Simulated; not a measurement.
# Single-point calculation, with input and output: Si

The run: single-point calculation of Si (20 atoms in the cell). Method and program: DFT, PBE, plane waves, norm-conserving potentials, no spin polarisation.

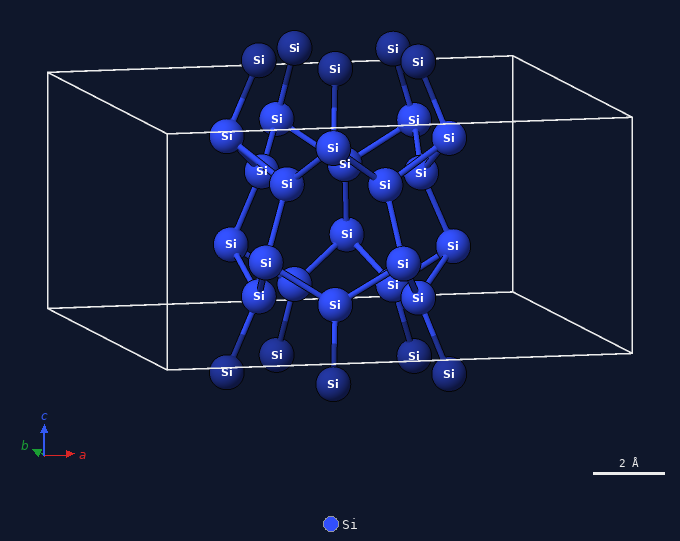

Fig. 1: The structure (ball-and-stick view of the cell of the calculation, with the vacuum cut short, seen slightly off an axis; neighbours outside the cell are drawn fainter). An atom can appear more than once, as a periodic image. Near neighbours in the periodic cell (some may lie outside the picture): Si has 3 Si at 2.33 to 2.34 Å.

Input file:
```yaml
crystal:
  lattice:
    - [15.1, 0.0, 0.0]
    - [0.0, 15.1, 0.0]
    - [0.0, 0.0, 6.754508221]
  atoms:
    - { symbol: Si, position: [0.6575404033, 0.5, 0.6584722643] }
    - { symbol: Si, position: [0.5487470642, 0.6501815295, 0.6581307173] }
    - { symbol: Si, position: [0.6275181313, 0.5927856591, 0.1582647895] }
    - { symbol: Si, position: [0.3724818687, 0.5927856591, 0.6582647895] }
    - { symbol: Si, position: [0.4512529358, 0.6501815295, 0.1581307173] }
    - { symbol: Si, position: [0.3724818687, 0.4072143409, 0.6582647895] }
    - { symbol: Si, position: [0.3424595967, 0.5, 0.1584722643] }
    - { symbol: Si, position: [0.5487470642, 0.3498184705, 0.6581307173] }
    - { symbol: Si, position: [0.4512529358, 0.3498184705, 0.1581307173] }
    - { symbol: Si, position: [0.6275181313, 0.4072143409, 0.1582647895] }
    - { symbol: Si, position: [0.6779364229, 0.6293503503, 0.8417726125] }
    - { symbol: Si, position: [0.7197716345, 0.5, 0.3419354769] }
    - { symbol: Si, position: [0.4320030189, 0.7094154866, 0.8416280101] }
    - { symbol: Si, position: [0.5679969811, 0.7094154866, 0.3416280101] }
    - { symbol: Si, position: [0.2802283655, 0.5, 0.8419354769] }
    - { symbol: Si, position: [0.3220635771, 0.6293503503, 0.3417726125] }
    - { symbol: Si, position: [0.4320030189, 0.2905845134, 0.8416280101] }
    - { symbol: Si, position: [0.3220635771, 0.3706496497, 0.3417726125] }
    - { symbol: Si, position: [0.6779364229, 0.3706496497, 0.8417726125] }
    - { symbol: Si, position: [0.5679969811, 0.2905845134, 0.3416280101] }
basis:
  xc_grid: 3
kpoints:
  mp_grid: { grid: [1, 1, 12] }
hamiltonian:
  xc: pbe
  pseudopotentials: { kind: nc, accuracy: standard }
scf:
  occupations: { method: fermi_dirac, width: 0.15 }
output:
  forces: true
  eigenvalues: true
  stress: true
```

Machine: 4 threads of Arm Neoverse V2, 24 GiB of memory available, shared host.

Run as:
```bash
dft run input.yaml --threads 4 --pin off --max-ram 11264MiB --backend cpu --events-out ev --progress --plain --runs-dir out
```

Log:
```
band count auto-derived: 63 (N_el = 80.0; filled up to band 40; 60 by the electrons, moments and atoms)
Engine: dft, aarch64-unknown-linux-gnu
Pseudopotentials: kind: nc
Pseudopotential: Si, nc, valence charge 4, recommended cutoff 489.804952 eV (normal), Si.nc.paw (PseudoDojo's, or run here from an input of PseudoDojo's; its table is named by hamiltonian.pseudopotentials.accuracy)
Functional definition: PBE
  parameter kappa = 0.804
  parameter beta = 0.06672455060314922
  exchange = pbe_x(kappa = kappa, mu = beta*pi^2/3)
  correlation = pbe_c(beta = beta)
Crystal: 20 atoms, lattice volume = 1540.095 Å³
Basis set: ecut = 489.804952 eV, 37873 PW (Γ), exchange–correlation on 360×360×150 points (27 copies of the dense FFT grid, shifted against one another)
Bands: 63, of which v1, the nominal top of the filled ones, is band 40 counted from 1 (39 counted from 0)
Symmetry: 4 space group operations
Space group: Pmc21 (ITA 26), of the structure as read, at distance tolerance 1.2e-4 Å
k-points: 7 of 12 (time reversal used)
Non-local potential: Si, projectors of the file, l = 0: 2, l = 1: 2, l = 2: 2
Initial density: superposition of atomic densities (neutral atoms: chi_scale 0, normalization atom)
Initial wavefunctions: pseudopotential atomic-orbital guess
Functional: x = pbe(κ = 0.804, μ = 0.2195149727645171), c = pbe(β = 0.06672455060314922)
SCF iter   1: F=—  HF=-2291.938795 eV  |F-HF|=—  |Δ(HF+E_count)|=         —  Δρ=2.06e-2  dr2=1.16e1  ethr=3.10e-3  ⟨swp⟩=13.6  Hψ=3034  notcnv=0
preconditioner: auto → LDOS  [metal: Δε(μ)=0.193 eV  Ē_g=7.386 eV  σ=0.150 eV  W_gap=0.31  n_scr=122 (ndim 8)  ℏωp=8.5 eV  f_vac=0.567  D(μ)=6.17/eV (n_scr^D=12)  β→1.0]
SCF iter   2: F=—  HF=-2288.565565 eV  |F-HF|=—  |Δ(HF+E_count)|=    3.37e0  Δρ=2.90e-3  dr2=8.68e-2  ethr=3.10e-3  ⟨swp⟩=6.3  Hψ=1219  notcnv=0  defer=2
SCF iter   3: F=—  HF=-2288.566540 eV  |F-HF|=—  |Δ(HF+E_count)|=   9.75e-4  Δρ=4.29e-4  dr2=2.34e-3  ethr=1.08e-4  ⟨swp⟩=2.0  Hψ=812  notcnv=0
SCF iter   4: F=—  HF=-2288.567115 eV  |F-HF|=—  |Δ(HF+E_count)|=   5.75e-4  Δρ=7.95e-5  dr2=3.12e-4  ethr=2.92e-6  ⟨swp⟩=2.1  Hψ=716  notcnv=0
SCF iter   5: F=—  HF=-2288.567085 eV  |F-HF|=—  |Δ(HF+E_count)|=   2.99e-5  Δρ=1.87e-5  dr2=1.83e-5  ethr=3.90e-7  ⟨swp⟩=2.4  Hψ=692  notcnv=0
SCF iter   6: F=—  HF=-2288.566938 eV  |F-HF|=—  |Δ(HF+E_count)|=   1.47e-4  Δρ=3.90e-6  dr2=2.57e-7  ethr=2.29e-8  ⟨swp⟩=2.0  Hψ=632  notcnv=0
SCF iter   7: F=-2288.566938 eV  HF=-2288.566938 eV  |F-HF|=2.46e-10  |Δ(HF+E_count)|=   8.26e-8  Δρ=7.03e-7  dr2=7.86e-9  ethr=1.25e-10  ⟨swp⟩=25.4  Hψ=3195  notcnv=0
SCF 1 converged in 7 iterations: F = -2288.566938 eV  dr2 = 7.86e-9
SCF converged after 7 iterations
Free energy (F): -2288.566938 eV
Harris-Foulkes:  -2288.566938 eV  (|F-HF|=2.46e-10)
Internal energy: -2288.104038 eV  (E = F + TS)
E sigma→0 (E₀):  -2288.335488 eV
Entropy (-TS):   -0.462900 eV (-23.145 meV/atom)
Fermi energy:    -2.064857 eV
--- Per-component energies (eV) ---
  E_band       = -522.005674
  E_kinetic    = 802.355624
  E_local      = -9635.711455  (includes V_loc(G=0)·N_el)
  E_nonlocal   = 317.153707
  E_hartree    = 4422.459816
  E_xc         = -819.492181
  E_vxc        = -850.725965  (∫ρ·V_xc dr)
  E_ewald      = 2625.130452
  E_smearing   = -0.462900  (= −TS)
  E_closure    = -0.000000  (closes the sum)
  Σ components = -2288.566938   (vs F -2288.566938, Δ=0.00e0)
--- Forces (eV/Å), atoms counted from 1 ---
  atom   1  Si     0.02098955     0.00000000     0.00793006
  atom   2  Si     0.00367051     0.01742965     0.01229262
  atom   3  Si     0.01508135     0.01243243     0.01107365
  atom   4  Si    -0.01508135     0.01243243     0.01107365
  atom   5  Si    -0.00367051     0.01742965     0.01229262
  atom   6  Si    -0.01508135    -0.01243243     0.01107365
  atom   7  Si    -0.02098955     0.00000000     0.00793006
  atom   8  Si     0.00367051    -0.01742965     0.01229262
  atom   9  Si    -0.00367051    -0.01742965     0.01229262
  atom  10  Si     0.01508135    -0.01243243     0.01107365
  atom  11  Si    -0.02293643    -0.01849632    -0.01075469
  atom  12  Si    -0.03035681     0.00000000    -0.01353722
  atom  13  Si     0.00850374    -0.02858762    -0.00980865
  atom  14  Si    -0.00850374    -0.02858762    -0.00980865
  atom  15  Si     0.03035681     0.00000000    -0.01353722
  atom  16  Si     0.02293643    -0.01849632    -0.01075469
  atom  17  Si     0.00850374     0.02858762    -0.00980865
  atom  18  Si     0.02293643     0.01849632    -0.01075469
  atom  19  Si    -0.02293643     0.01849632    -0.01075469
  atom  20  Si    -0.00850374     0.02858762    -0.00980865
  max |Σ_I F_I| component: 2.60e-6 eV/Å
--- Stress (GPa, compression-positive) ---
       -0.027939       0.000000       0.000000
        0.000000      -0.030939       0.000000
        0.000000       0.000000       0.038807
  P = ⅓ Tr σ = -0.0067 GPa (-0.067 kbar)
--- Band table (eV; the first three rows and the last of 7) ---
  k-point 0: bands = ["-13.3204", "-12.6448", "-12.6427", "-11.2498", "-11.0821", "-11.0813", "-10.5263", "-10.5235", "-9.4956", "-9.4946", "-9.2429", "-8.8950", "-8.8935", "-8.4815", "-8.4811", "-6.6840", "-6.2733", "-6.2728", "-5.6751", "-5.6749", "-5.6437", "-5.6377", "-4.8527", "-4.8516", "-4.7941", "-4.7932", "-4.2454", "-3.6281", "-3.6278", "-3.3979", "-3.1344", "-3.1286", "-3.0748", "-3.0736", "-2.8478", "-2.8410", "-2.6996", "-2.6972", "-2.3518", "-2.3503", "-1.8222", "-1.8164", "-1.4413", "-1.2387", "-0.0192", "-0.0188", "0.0747", "0.0828", "0.3433", "0.7266", "0.7270", "0.8840", "1.2012", "1.2014", "1.5136", "1.5151", "1.5694", "1.7186", "1.7720", "1.8685", "1.8719", "1.9820", "2.1045"]
  k-point 1: bands = ["-13.3006", "-12.6252", "-12.6230", "-11.3404", "-11.0648", "-11.0640", "-10.6288", "-10.6262", "-9.5496", "-9.5486", "-9.1203", "-8.7648", "-8.7631", "-8.4462", "-8.4457", "-6.6750", "-6.3674", "-6.3669", "-5.6509", "-5.6449", "-5.6074", "-5.6072", "-4.8290", "-4.8279", "-4.6980", "-4.6971", "-4.3558", "-3.7191", "-3.7186", "-3.2763", "-3.2170", "-3.2113", "-3.0567", "-3.0555", "-3.0350", "-2.8236", "-2.6998", "-2.6976", "-2.3755", "-2.3739", "-1.7268", "-1.7210", "-1.4432", "-1.2897", "-0.0175", "-0.0172", "0.0662", "0.0743", "0.5179", "0.5446", "0.5447", "0.9202", "1.0499", "1.0502", "1.4795", "1.5038", "1.5399", "1.8523", "1.8534", "1.9037", "1.9075", "2.0288", "2.0673"]
  k-point 2: bands = ["-13.2414", "-12.5664", "-12.5642", "-11.5619", "-11.0132", "-11.0124", "-10.8690", "-10.8665", "-9.6905", "-9.6895", "-8.8041", "-8.4429", "-8.4411", "-8.3531", "-8.3527", "-6.6515", "-6.5917", "-6.5912", "-5.6817", "-5.6759", "-5.4146", "-5.4143", "-4.7579", "-4.7567", "-4.5823", "-4.4744", "-4.4735", "-3.9254", "-3.9243", "-3.4866", "-3.4107", "-3.4052", "-3.0163", "-3.0073", "-3.0063", "-2.7716", "-2.7709", "-2.7692", "-2.4433", "-2.4420", "-1.4960", "-1.4900", "-1.4600", "-1.4271", "-0.0056", "-0.0056", "0.0450", "0.0532", "0.3909", "0.3914", "0.5911", "0.5923", "0.8702", "1.0206", "1.2242", "1.2305", "1.5504", "1.8625", "1.9250", "1.9287", "2.2116", "2.2648", "2.3063"]
  k-point 6: bands = ["-12.6246", "-12.6246", "-11.9522", "-11.9522", "-11.9499", "-11.9499", "-10.4902", "-10.4902", "-10.4894", "-10.4894", "-7.6531", "-7.6531", "-7.6526", "-7.6526", "-6.9961", "-6.9961", "-6.6435", "-6.6435", "-6.6405", "-6.6405", "-5.1794", "-5.1794", "-4.2688", "-4.2688", "-4.2645", "-4.2645", "-4.1001", "-4.1001", "-4.0995", "-4.0995", "-3.9083", "-3.9083", "-3.9070", "-3.9070", "-2.8873", "-2.8873", "-2.8871", "-2.8871", "-2.2408", "-2.2408", "-1.9191", "-1.9191", "-0.3970", "-0.3970", "-0.3903", "-0.3903", "-0.0216", "-0.0216", "-0.0202", "-0.0202", "0.4213", "0.4213", "0.4226", "0.4226", "0.9669", "0.9669", "1.5520", "1.5520", "1.5539", "1.5539", "2.4261", "2.4261", "2.8756"]
```

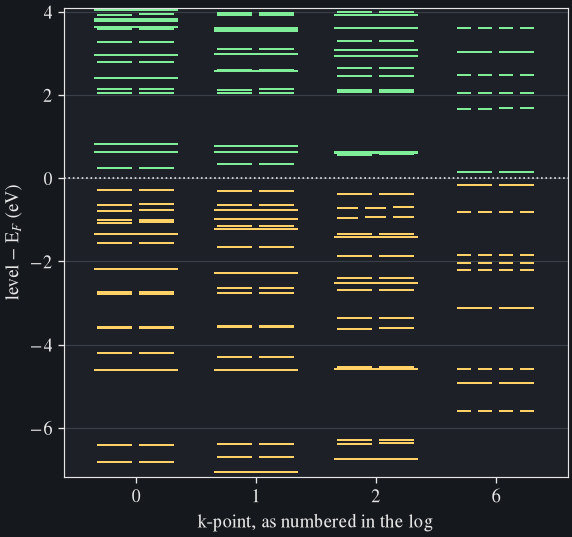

Fig. 2: Kohn–Sham levels near the Fermi level (dotted) at the few k-points that the log prints; levels within 0.02 eV of each other stand side by side. Among these points the highest filled and lowest empty levels are 0.32 eV apart; the gap on the full mesh, 0.11 eV, has an edge at a point that isn't printed.

Key numbers:

- outcome: converged
- electrons treated: 80
- free energy: −2288.5669 eV
- Fermi energy: −2.065 eV
- gap on the k-point mesh: 0.11 eV
- largest force (length of the vector): 0.033 eV/Å
- wall time: 24 s (CPU time 93 s)
- peak memory: 2.9 GiB

Settings chosen away from the usual ones: basis.xc_grid set to 3; hamiltonian.pseudopotentials set to {"kind": "nc", "accuracy": "standard"}; scf.occupations.method set to fermi_dirac (from gaussian); scf.occupations.width set to 0.15 (from 0.05); basis.ecutwfc removed.
